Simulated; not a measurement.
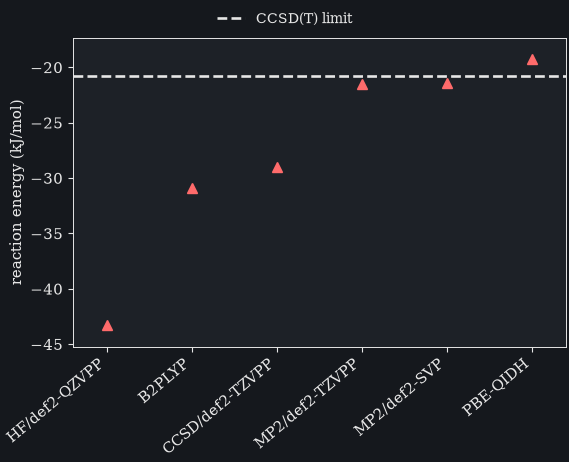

Electronic reaction energy of BSi₂H₇Se (B[Se][SiH2][SiH3]) + CH₄O (CO) → CH₈OSi₂ (CO[SiH2][SiH3]) + BH₃Se (B[SeH]) (SMILES in brackets) at several levels (functionals in def2-TZVPP unless a basis is named), isolated molecules at PBE0-D4 triple-zeta geometries, minima by their frequencies, no zero-point or thermal terms. The line is frozen-core CCSD(T) at the basis limit (MP2 extrapolated from triple and quadruple zeta, plus CCSD(T) less MP2 in a smaller set). B2PLYP and PBE-QIDH hold a correlation term that converges slowly with the basis, so part of the distance to the limit is basis error. No dispersion term is added to B2PLYP and PBE-QIDH. The distance of CCSD/def2-TZVPP, MP2/def2-TZVPP and MP2/def2-SVP to the limit includes basis error. The limit lies 5.1 kJ/mol from CCSD(T)/def2-TZVPP, so the line itself is uncertain by a part of that.

What do zero-point energy and temperature add?

Zero-point change −6.9 kJ/mol; at 298.15 K and 1 bar the CCSD(T) limit plus thermal terms gives an enthalpy of reaction of −28.5 and a free energy of −29.2 kJ/mol (harmonic PBE0-D4 modes, ideal gas).

What range do the values span, the line included?

From −43.3 kJ/mol (HF/def2-QZVPP) to −19.2 kJ/mol (PBE-QIDH).

Caveats: no scalar relativity up to krypton; outer-core shells are correlated without core-valence functions, which makes the correlated values less sure; one conformer of each flexible molecule.
